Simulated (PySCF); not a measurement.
# C₆H₈, triplet, SMILES `[CH2]C(=C)C([CH2])=C`: electronic structure

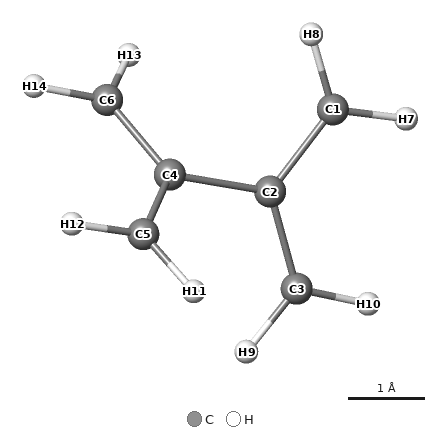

The molecule, with its atoms numbered as below. No frequency check shows the geometry to be a minimum.

Cartesian coordinates (Å):

```
C1       1.4080    1.0916    0.5161
C2       0.7452    0.0001   -0.0001
C3       1.4079   -1.0917   -0.5161
C4      -0.7452   -0.0001   -0.0001
C5      -1.4080   -1.0916    0.5161
C6      -1.4079    1.0917   -0.5161
H7       2.4827    1.1243    0.5414
H8       0.8737    1.9284    0.9270
H9       0.8736   -1.9285   -0.9270
H10      2.4826   -1.1244   -0.5414
H11     -0.8737   -1.9284    0.9270
H12     -2.4827   -1.1243    0.5414
H13     -0.8736    1.9285   -0.9270
H14     -2.4826    1.1244   -0.5414
```

Part 1: Bonding charge

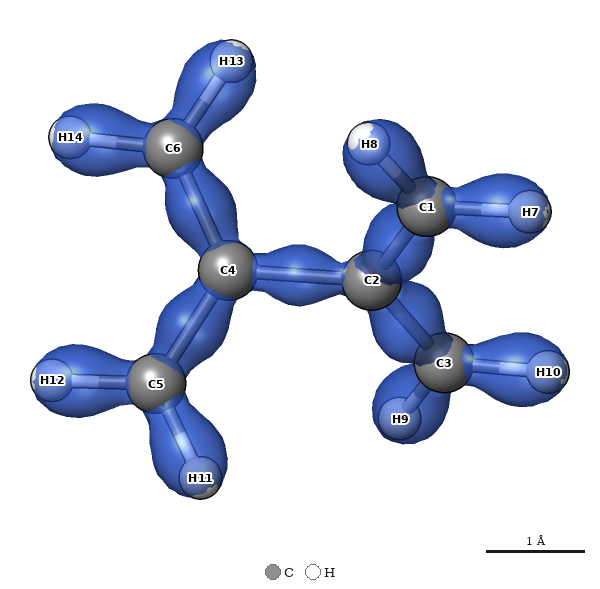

Deformation density (molecule less spherical, spin-averaged free atoms at the same positions), surfaces at ±0.26 e/Å³; blue: gain, red: loss.

Method: PBE0/6-31+G*; geometry: GFN2-xTB; program: PySCF. The stability of the open-shell solution wasn't checked. GFN2-xTB doesn't know the spin state, so this open-shell geometry is rough.

Q: How much density has each bond gained at its critical point, relative to the free atoms?

A: C1–H8, C3–H9, C5–H11 and C6–H13: +0.69 e/Å³ at the bond critical point (bond length 1.07 Å). C1–H7, C3–H10, C5–H12 and C6–H14: +0.69 e/Å³ at the bond critical point (bond length 1.07 Å). C1–C2, C4–C5, C2–C3 and C4–C6: +0.64 e/Å³ at the bond critical point (bond length 1.38 Å). C2–C4: +0.53 e/Å³ at the bond critical point (bond length 1.49 Å). In all, 3.0 electrons gather in the regions of gain relative to the promolecule.

Q: Where do the Hirshfeld charges lie?

A: The highest Hirshfeld charge is on H7, H10, H12 and H14 (+0.05 e), the lowest on C1, C3, C5 and C6 (−0.08 e).

Part 2: Local ionisation energy

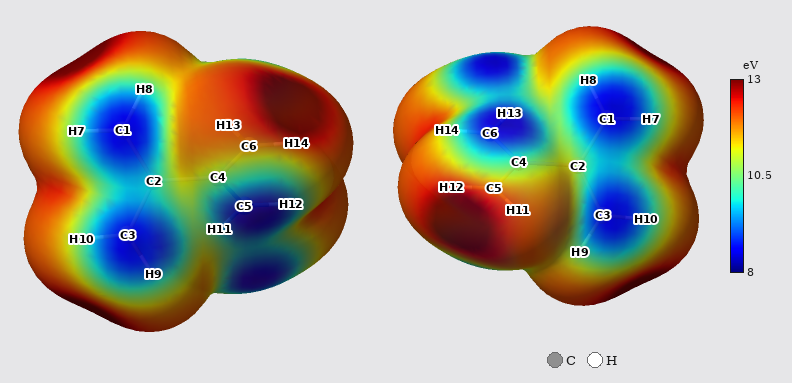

Average local ionisation energy on the surface of electron density 0.001 a.u. (back view left, front view right).

Q: Where are the most loosely bound electrons on this surface?

A: The lowest value is 8.4 eV, over C5, off the plane of its three bonds (2.0 Å), and at like points elsewhere. For comparison, the highest occupied orbital lies at −5.8 eV.

Q: What volume does the surface enclose, and what is the dipole moment?

A: About 135 Å³; the dipole moment is 0.0 D.

Part 3: Spin density

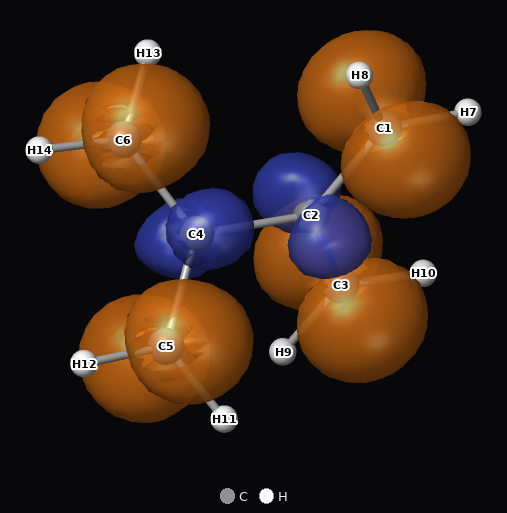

Spin density ρα − ρβ at ±0.05 e/Å³ (orange: excess α, blue: excess β).

Q: How is the spin shared among the atoms?

A: Hirshfeld spin populations: C1, C3, C5 and C6 +0.46. Spin polarisation leaves negative spin on C2 and C4 (−0.04). ⟨S²⟩ = 2.07, against 2.00 for a pure state. The picture also shows regions of β spin from spin polarisation; the Hirshfeld sums, whose atoms overlap, net them against the α spin of neighbours.

Part 4: In an electric field

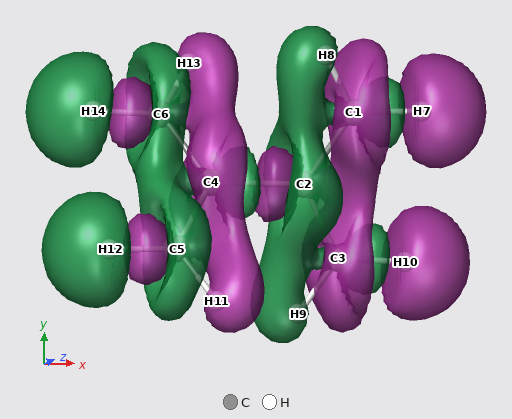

Change of the electron density in a uniform field of 0.51 V/Å, surfaces at ±0.003 e/Å³ (green: gain, purple: loss).

PySCF calculation, PBE/6-31+G*, gas phase; geometry: GFN2-xTB. The basis has diffuse s and p functions alone, which still leaves polarisabilities too small, most of all across bonds. The stability of the open-shell solution wasn't checked. GFN2-xTB doesn't know the spin state, so this open-shell geometry is rough.

Q: Along which Cartesian direction does the field point?

A: Along +x: electrons gather on the −x side, against the field.

Q: How large is the response?

A: The induced dipole is 1.98 D (along the field); α along this axis, from the fields in both directions, is 78 bohr³ (11.5 Å³).

Q: Which atoms gain and lose the most charge?

A: Electrons gather most on H12 and H14 alike (Hirshfeld charge changes by −0.022 e) and leave H7 and H10 alike most (+0.021 e); 0.168 electrons are displaced in all.

The PySCF runs shown took 32 s and 85 s on 1 thread of Intel(R) Xeon(R) Platinum 8375C CPU @ 2.90GHz (Ice Lake), on a shared host.
